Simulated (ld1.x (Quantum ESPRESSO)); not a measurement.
**Pseudopotential generation, with input and output: Sr**

- system: strontium (Sr, Z = 38), core [Ar] 3d10, reference valence 4s2 4p6 4d0 5s2 5p0, valence charge 10.
- method: PAW potential, PBE, scalar-relativistic, made with ld1.x (Quantum ESPRESSO) 7.5

Input file:
```
 &input
   title='Sr', zed=38., rel=1, dft='PBE', iswitch=3,
   config='[Kr] 4d0 4f-2 5s2 5p0',
   nld=4, rlderiv=3.20, eminld=-5.0, emaxld=5.0, deld=0.02
 /
 &inputp
   pseudotype=3, lpaw=.true., tm=.true., lloc=-1, rcloc=2.60,
   nlcc=.true.,
   which_augfun='PSQ', rmatch_augfun_nc=.true.,
   file_pseudopw='Sr.UPF', file_wfcaegen='ae.wfc', file_wfcncgen='nc.wfc', file_beta='beta', file_chi='chi', file_wfcusgen='us.wfc'
 /
8
4S  1  0   2.00   0.00  2.15  2.40  0.0
5S  2  0   2.00   0.00  2.15  2.40  0.0
4P  2  1   6.00   0.00  2.10  2.35  0.0
5P  3  1   0.00   0.00  2.10  2.35  0.0
4D  3  2   0.00   0.00  2.10  2.95  0.0
4D  3  2   0.00   0.30  2.10  2.95  0.0
4F  4  3  -2.00   0.20  2.30  2.45  0.0
4F  4  3  -2.00   1.40  2.30  2.45  0.0
 &test
   configts(1)='4s2 4p6 4d0 5s2 5p0'
 /
```

Input of the test run:
```
 &input
   title='Sr', zed=38., rel=1, dft='PBE', iswitch=2,
   config='[Kr] 4d0 4f-2 5s2 5p0'
 /
 &test
   file_pseudo='Sr.UPF', nconf=8,
   configts(1)='4s2 4p6 4d0 5s2 5p0',
   configts(2)='4s2 4p6 4d0 5s1 5p0',
   configts(3)='4s2 4p6 4d0 5s0 5p0',
   configts(4)='4s2 4p6 4d0 5s1.5 5p0',
   configts(5)='4s2 4p6 4d0 5s0 5p2',
   configts(6)='4s2 4p6 4d0.5 5s1.5 5p0',
   configts(7)='4s1 4p6 4d0 5s2 5p0',
   configts(8)='4s2 4p5 4d0 5s2 5p0'
 /
```

Hardware: 1 CPU thread, shared host.

Launched with:
```bash
ld1.x < Sr.in > Sr.out
```

The program's output:
```
     Program LD1 v.7.5
     --------------------------- All-electron run ----------------------------

     Sr
     scalar relativistic calculation

     atomic number is 38.00
     dft =PBE   lsd =0 sic =0 latt =0  beta=0.20 tr2=1.0E-14
     Exchange-correlation= PBE
                           (   1   4   3   4   0   0   0)
     mesh =1221 r(mesh) = 100.72700 a.u. xmin = -7.00 dx = 0.01250
     1 Ry =  13.60569312 eV, c = 137.03599908

     n l     nl                  e(Ry)          e(Ha)          e(eV)
     1 0     1S 1( 2.00)     -1171.3786      -585.6893    -15937.4181
     2 0     2S 1( 2.00)      -158.6122       -79.3061     -2158.0285
     2 1     2P 1( 6.00)      -140.9331       -70.4665     -1917.4921
     3 0     3S 1( 2.00)       -24.5324       -12.2662      -333.7798
     3 1     3P 1( 6.00)       -18.8270        -9.4135      -256.1538
     4 0     4S 1( 2.00)        -3.0061        -1.5030       -40.9001
     4 1     4P 1( 6.00)        -1.6774        -0.8387       -22.8219
     3 2     3D 1(10.00)        -9.4090        -4.7045      -128.0157
     4 2     4D 1( 0.00)        -0.0942        -0.0471        -1.2814
     5 0     5S 1( 2.00)        -0.2592        -0.1296        -3.5260
     5 1     5P 1( 0.00)        -0.0944        -0.0472        -1.2843

     final scf error:  6.2E-15 reached in  32 iterations

     Etot =   -6358.990249 Ry,   -3179.495124 Ha,  -86518.469900 eV

     Ekin =    6521.055645 Ry,    3260.527822 Ha,   88723.481941 eV
     Encl =  -15314.343636 Ry,   -7657.171818 Ha, -208362.259894 eV
     Eh   =    2644.142363 Ry,    1322.071181 Ha,   35975.389561 eV
     Exc  =    -209.844620 Ry,    -104.922310 Ha,   -2855.081508 eV

     normalization and overlap integrals

     s(1S/1S) =  1.000000  <r> =   0.0392  <r2> =    0.0021  r(max) =   0.0257
     s(2S/2S) =  1.000000  <r> =   0.1725  <r2> =    0.0351  r(max) =   0.1459
     s(2P/2P) =  1.000000  <r> =   0.1504  <r2> =    0.0277  r(max) =   0.1165
     s(3S/3S) =  1.000000  <r> =   0.4920  <r2> =    0.2779  r(max) =   0.4382
     s(3P/3P) =  1.000000  <r> =   0.4985  <r2> =    0.2901  r(max) =   0.4328
     s(4S/4S) =  1.000000  <r> =   1.3570  <r2> =    2.0936  r(max) =   1.1911
     s(4P/4P) =  1.000000  <r> =   1.5674  <r2> =    2.8342  r(max) =   1.3330
     s(3D/3D) =  1.000000  <r> =   0.4983  <r2> =    0.3028  r(max) =   0.3772
     s(4D/4D) =  1.000000  <r> =   3.5366  <r2> =   16.3130  r(max) =   2.1168
     s(5S/5S) =  1.000000  <r> =   4.3329  <r2> =   21.4037  r(max) =   3.7151
     s(5P/5P) =  1.000000  <r> =   5.9219  <r2> =   40.4549  r(max) =   4.8303

     ------------------------ End of All-electron run ------------------------

     --------------------- Generating PAW atomic setup --------------------

      Generating local potential from pseudized AE potential:
      Matching radius rcloc =   2.6000

      Local pseudo, rcloc= 2.618 Estimated cut-off energy=     3.62 Ry

      Computing core charge for nlcc:

       r > 0.88 : true rho core
       r < 0.88 : rho core = a sin(br)/r    a=  15.76  b=   3.07

      Integrated core pseudo-charge :   5.81
      Wfc-us  4S rcutus= 2.429  Estimated cut-off energy=     9.48 Ry
      Wfc-us  5S rcutus= 2.429  Estimated cut-off energy=    19.43 Ry
      Wfc-us  4P rcutus= 2.369  Estimated cut-off energy=    14.96 Ry
      Wfc-us  5P rcutus= 2.369  Estimated cut-off energy=    27.24 Ry
      Wfc-us  4D rcutus= 2.967  Estimated cut-off energy=    12.80 Ry
      Wfc-us  4D rcutus= 2.967  Estimated cut-off energy=    14.78 Ry
      Wfc-us  4F rcutus= 2.429  Estimated cut-off energy=    23.98 Ry
      Wfc-us  4F rcutus= 2.429  Estimated cut-off energy=    25.30 Ry

     Required augmentation: PSQ   radius:    2.950000

     Q pseudized with Bessel functions
     Expected ecutrho=     112.5572 due to l1=  3   l2=  3

     Estimated PAW energy = -260.130977 Ryd

     The PAW screened D coefficients
     0.08215     0.84838     0.00000     0.00000     0.00000     0.00000
     0.00000     0.00000
     0.84838     0.33765     0.00000     0.00000     0.00000     0.00000
     0.00000     0.00000
     0.00000     0.00000    -0.94137    -0.12420     0.00000     0.00000
     0.00000     0.00000
     0.00000     0.00000    -0.12420    -0.09479     0.00000     0.00000
     0.00000     0.00000
     0.00000     0.00000     0.00000     0.00000    -0.14083    -0.10578
     0.00000     0.00000
     0.00000     0.00000     0.00000     0.00000    -0.10578    -0.07441
     0.00000     0.00000
     0.00000     0.00000     0.00000     0.00000     0.00000     0.00000
    -0.06483    -0.07885
     0.00000     0.00000     0.00000     0.00000     0.00000     0.00000
    -0.07885    -0.08663

     The PAW descreened D coefficients (US)
    -0.41432    -1.63542     0.00000     0.00000     0.00000     0.00000
     0.00000     0.00000
    -1.63542    -0.79258     0.00000     0.00000     0.00000     0.00000
     0.00000     0.00000
     0.00000     0.00000    -0.23654    -0.31878     0.00000     0.00000
     0.00000     0.00000
     0.00000     0.00000    -0.31878    -0.29640     0.00000     0.00000
     0.00000     0.00000
     0.00000     0.00000     0.00000     0.00000     0.18177     0.19642
     0.00000     0.00000
     0.00000     0.00000     0.00000     0.00000     0.19642     0.20516
     0.00000     0.00000
     0.00000     0.00000     0.00000     0.00000     0.00000     0.00000
     0.05134     0.04165
     0.00000     0.00000     0.00000     0.00000     0.00000     0.00000
     0.04165     0.05175

     ------------------- End of pseudopotential generation -------------------

     --------------------------- All-electron run ----------------------------

     Sr
     scalar relativistic calculation

     atomic number is 38.00
     dft = SLA  PW   PBX  PBC   lsd =0 sic =0 latt =0  beta=0.20 tr2=1.0E-14
     Exchange-correlation=  SLA  PW   PBX  PBC
                           (   1   4   3   4   0   0   0)
     mesh =1221 r(mesh) = 100.72700 a.u. xmin = -7.00 dx = 0.01250
     1 Ry =  13.60569312 eV, c = 137.03599908

     n l     nl                  e(Ry)          e(Ha)          e(eV)
     1 0     1S 1( 2.00)     -1171.3786      -585.6893    -15937.4181
     2 0     2S 1( 2.00)      -158.6122       -79.3061     -2158.0285
     2 1     2P 1( 6.00)      -140.9331       -70.4665     -1917.4921
     3 0     3S 1( 2.00)       -24.5324       -12.2662      -333.7798
     3 1     3P 1( 6.00)       -18.8270        -9.4135      -256.1538
     4 0     4S 1( 2.00)        -3.0061        -1.5030       -40.9001
     4 1     4P 1( 6.00)        -1.6774        -0.8387       -22.8219
     3 2     3D 1(10.00)        -9.4090        -4.7045      -128.0157
     4 2     4D 1( 0.00)        -0.0942        -0.0471        -1.2814
     5 0     5S 1( 2.00)        -0.2592        -0.1296        -3.5260
     5 1     5P 1( 0.00)        -0.0944        -0.0472        -1.2843

     final scf error:  6.2E-15 reached in  32 iterations

     Etot =   -6358.990249 Ry,   -3179.495124 Ha,  -86518.469900 eV

     Ekin =    6521.055645 Ry,    3260.527822 Ha,   88723.481941 eV
     Encl =  -15314.343636 Ry,   -7657.171818 Ha, -208362.259894 eV
     Eh   =    2644.142363 Ry,    1322.071181 Ha,   35975.389561 eV
     Exc  =    -209.844620 Ry,    -104.922310 Ha,   -2855.081508 eV

     normalization and overlap integrals

     s(1S/1S) =  1.000000  <r> =   0.0392  <r2> =    0.0021  r(max) =   0.0257
     s(2S/2S) =  1.000000  <r> =   0.1725  <r2> =    0.0351  r(max) =   0.1459
     s(2P/2P) =  1.000000  <r> =   0.1504  <r2> =    0.0277  r(max) =   0.1165
     s(3S/3S) =  1.000000  <r> =   0.4920  <r2> =    0.2779  r(max) =   0.4382
     s(3P/3P) =  1.000000  <r> =   0.4985  <r2> =    0.2901  r(max) =   0.4328
     s(4S/4S) =  1.000000  <r> =   1.3570  <r2> =    2.0936  r(max) =   1.1911
     s(4P/4P) =  1.000000  <r> =   1.5674  <r2> =    2.8342  r(max) =   1.3330
     s(3D/3D) =  1.000000  <r> =   0.4983  <r2> =    0.3028  r(max) =   0.3772
     s(4D/4D) =  1.000000  <r> =   3.5366  <r2> =   16.3130  r(max) =   2.1168
     s(5S/5S) =  1.000000  <r> =   4.3329  <r2> =   21.4037  r(max) =   3.7151
     s(5P/5P) =  1.000000  <r> =   5.9219  <r2> =   40.4549  r(max) =   4.8303

     ------------------------ End of All-electron run ------------------------

     Computing logarithmic derivative in   3.21775
     Computing logarithmic derivative in   3.21775
     Computing the partial wave expansion
     R is outside the sphere for l=    0 j= 0.00
     R is outside the sphere for l=    0 j= 0.00
     R is outside the sphere for l=    1 j= 0.00
     R is outside the sphere for l=    1 j= 0.00
     R is outside the sphere for l=    2 j= 0.00
     R is outside the sphere for l=    2 j= 0.00
     R is outside the sphere for l=    3 j= 0.00
     R is outside the sphere for l=    3 j= 0.00

     ---------------------- Testing the pseudopotential ----------------------

     Sr
     scalar relativistic calculation

     atomic number is 38.00   valence charge is 10.00
     dft = SLA  PW   PBX  PBC   lsd =0 sic =0 latt =0  beta=0.20 tr2=1.0E-14
     mesh =1221 r(mesh) = 100.72700 xmin = -7.00 dx = 0.01250

     n l     nl             e AE (Ry)        e PS (Ry)    De AE-PS (Ry)
     1 0     4S   1( 2.00)       -3.00610       -3.00604       -0.00005
     2 1     4P   1( 6.00)       -1.67738       -1.67734       -0.00005
     3 2     4D   1( 0.00)       -0.09418       -0.09416       -0.00002
     2 0     5S   1( 2.00)       -0.25916       -0.25915       -0.00001
     3 1     5P   1( 0.00)       -0.09440       -0.09439       -0.00000

     eps = 8.9E-16  iter = 14

     Etot =   -6358.990249 Ry,   -3179.495124 Ha,  -86518.469900 eV
     Etotps =  -260.130976 Ry,    -130.065488 Ha,   -3539.262228 eV

     Ekin =      93.483714 Ry,      46.741857 Ha,    1271.910719 eV
     Encl =    -191.223940 Ry,     -95.611970 Ha,   -2601.734243 eV
     Ehrt =      47.454054 Ry,      23.727027 Ha,     645.645302 eV
     Ecxc =    -209.844804 Ry,    -104.922402 Ha,   -2855.084005 eV
     (Ecc =     -11.001603 Ry,      -5.500801 Ha,    -149.684429 eV)

     ---------------------- End of pseudopotential test ----------------------
```

Output of the test run (extracts):
```
     ---------------------- Testing the pseudopotential ----------------------

     Sr
     scalar relativistic calculation

     atomic number is 38.00   valence charge is 10.00
     dft =SLA  PW   PBX  PBC   lsd =0 sic =0 latt =0  beta=0.20 tr2=1.0E-14
     mesh =1221 r(mesh) = 100.72700 xmin = -7.00 dx = 0.01250

     n l     nl             e AE (Ry)        e PS (Ry)    De AE-PS (Ry)
     1 0     4S   1( 2.00)       -3.00610       -3.00604       -0.00005
     2 1     4P   1( 6.00)       -1.67738       -1.67734       -0.00005
     3 2     4D   1( 0.00)       -0.09418       -0.09416       -0.00002
     2 0     5S   1( 2.00)       -0.25916       -0.25915       -0.00001
     3 1     5P   1( 0.00)       -0.09440       -0.09439       -0.00000

     eps = 8.8E-16  iter = 14

     Etot =   -6358.990249 Ry,   -3179.495124 Ha,  -86518.469900 eV
     Etotps =  -260.130976 Ry,    -130.065488 Ha,   -3539.262228 eV

     Ekin =      93.483714 Ry,      46.741857 Ha,    1271.910719 eV
     Encl =    -191.223940 Ry,     -95.611970 Ha,   -2601.734243 eV
     Ehrt =      47.454054 Ry,      23.727027 Ha,     645.645302 eV
     Ecxc =    -209.844804 Ry,    -104.922402 Ha,   -2855.084005 eV
     (Ecc =     -11.001603 Ry,      -5.500801 Ha,    -149.684429 eV)

     ---------------------- End of pseudopotential test ----------------------
```

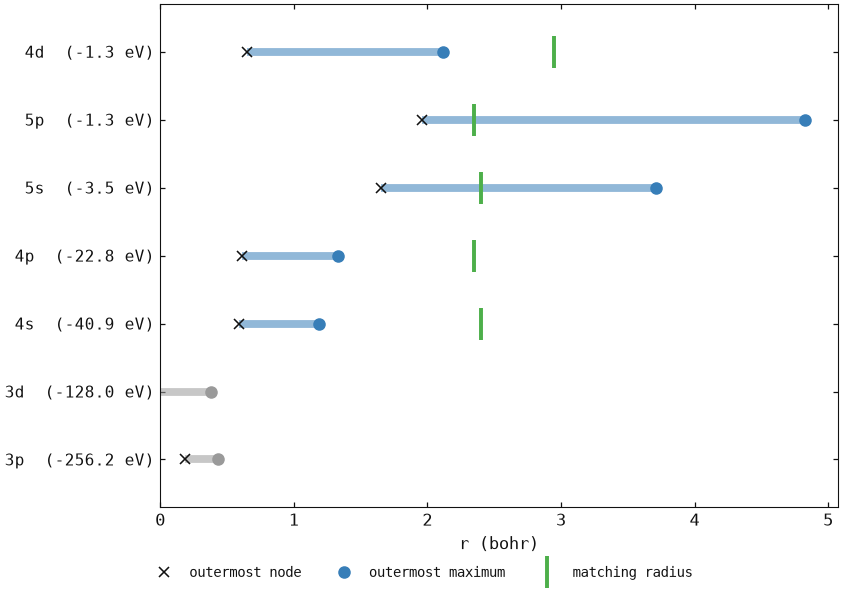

**Figure 1.** Outer shells of the all-electron reference atom: each bar runs from the outermost node (or the nucleus) to the outermost maximum of u(r); the tick is the radius chosen for the pseudo-wave. Shells without a tick have no pseudo-wave of their own. Levels, nodes and maxima are from ld1.x, scalar-relativistic.

- Radii against the shells: 4s: 2.40 bohr, outside the maximum; 4p: 2.35 bohr, outside the maximum; 5s: 2.40 bohr, between node and maximum; 5p: 2.35 bohr, between node and maximum; 4d: 2.95 bohr, outside the maximum. The s channel couldn't be tested for ghost states or cutoffs, since the overlap operator isn't positive definite there.

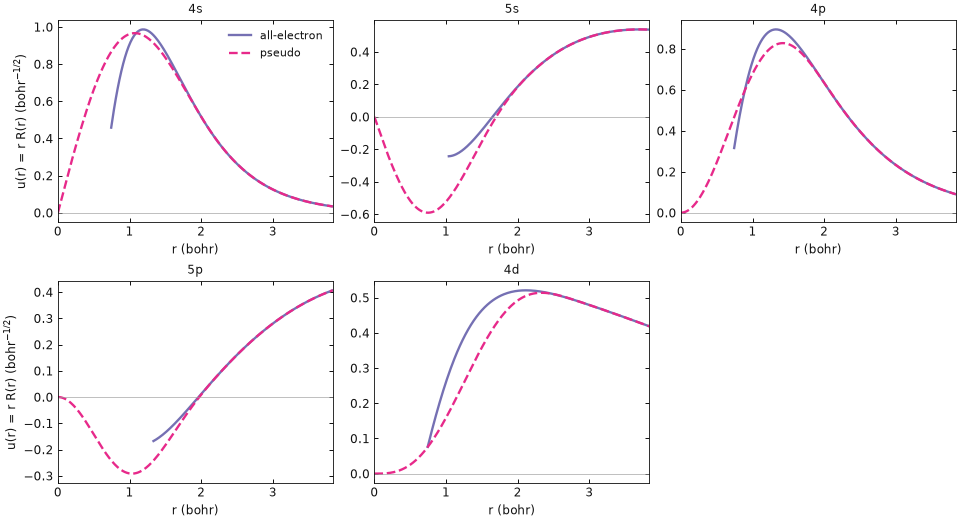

**Figure 2.** Partial waves u(r) = r R(r), all-electron (solid) and pseudo (dashed). The innermost oscillations of some all-electron curves aren't drawn. Reference configuration 4s2 4p6 4d0 5s2 5p0.

- Matching radii: 4s at 2.40 bohr; 5s at 2.40 bohr; 4p at 2.35 bohr; 5p at 2.35 bohr; 4d at 2.95 bohr. The curves merge smoothly, so the plot gives these only roughly.
- Nodes of the pseudo-waves: 4s has no node; 5s has a node at about 1.7 bohr; 4p has no node; 5p has a node at about 2.0 bohr; 4d has no node. A node in 5s and 5p is allowed, since a lower shell of the same l is also in the valence. The potential isn't sound: its overlap operator has a negative eigenvalue, -0.81.

Key numbers:

- outcome: generated, but the overlap operator is not positive, so unusable
- configuration tests: test run stopped at test 1 of 7 (negative rho)
- lowest eigenvalue of the overlap operator S in a Bessel basis (separate test): -0.81 (s channel); it is negative, so in a basis up to 400 Ry S is not positive definite
- density cutoff estimated by the generator: 113 Ry
- range over which the phases arctan(r u′/u) at the test radius agree within 0.05 rad (a looser test near the poles than one of phase shifts): s: between about -0.4 and 2.8 Ry; p: up to about 3.5 Ry; d: up to about 3.3 Ry; f: up to about 3.8 Ry
- wall time: 1.5 s

Notes:

The s channel couldn't be tested for ghost states or cutoffs, since the overlap operator isn't positive definite there.
